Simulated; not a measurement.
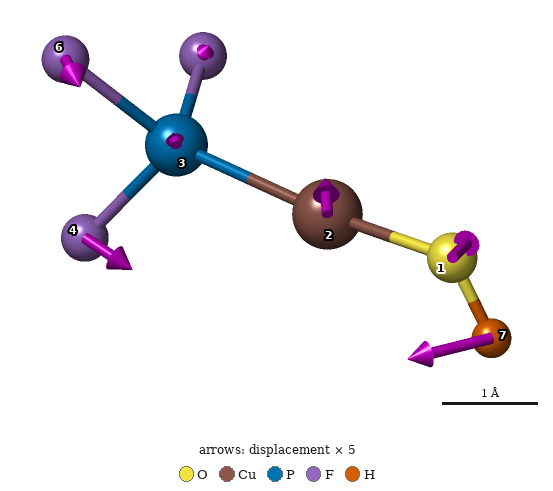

A relaxation of CuPHOF₃. The starting structure is drawn; purple arrows show the displacements, 5 times their true length. The two geometries are superimposed by the best rigid fit.

A ball-and-stick model, seen from a free direction.

The start comes from GFN2-xTB.

Level of theory: RKS PBE0-D4/def2-TZVP.

Input file:
```yaml
crystal:
  periodic: [false, false, false]
  atoms:
    - {symbol: O, position_ang: [1.228300, -2.448720, 0.363680]}
    - {symbol: Cu, position_ang: [0.431720, -0.902180, 0.138330]}
    - {symbol: P, position_ang: [-0.403370, 1.054420, -0.025250]}
    - {symbol: F, position_ang: [-1.882790, 1.294590, -0.543030]}
    - {symbol: F, position_ang: [0.239520, 2.150840, -0.974570]}
    - {symbol: F, position_ang: [-0.537230, 2.028130, 1.216750]}
    - {symbol: H, position_ang: [0.923860, -3.177080, -0.175910]}
basis:
  gaussian: {orbitals: def2-TZVP}
hamiltonian: {xc: pbe0, dispersion: d4}
relax: {f_tol: 0.005, max_steps: 150}
```

Command:
```bash
dft run in.yaml --threads 4 --pin off --events-out ev --progress --plain --max-ram 10444MiB
```

Which element moves most?

Hydrogen: up to 0.20 Å, against 0.14 Å for oxygen.

What happened in the run?

The atom that moves furthest after the best rigid fit is H7 (0.20 Å). Largest moves by element: H 0.20 Å, O 0.14 Å, F 0.13 Å, Cu 0.10 Å, P 0.04 Å. Some distances before and after: Cu2–P3 2.134 → 2.093 Å, P3–F4 1.586 → 1.549 Å, P3–F6 1.584 → 1.549 Å, O1–Cu2 1.754 → 1.772 Å. Among the angles between lasting bonds that change: F4–P3–F5 94.5° → 99.4°, F4–P3–F6 94.8° → 99.5°, Cu2–P3–F4 121.9° → 117.3°. Over 19 accepted moves (21 points after the start) the energy falls by 18.7 kJ/mol. The largest force component goes from 2.9 to 0.0039 eV/Å. The line search rejected the trial steps at points 7, 8 of the run, counted from 0. The forces were under the threshold at step 9 (counted from 0), but the run went on from there.

Time and hardware: a run of the PBE0-D4/def2-TZVP relaxation behind this (7 atoms in its input) took 1.7 min on 4 threads of Arm Neoverse V1. The host was shared, so the time is rough. The program was a development build.
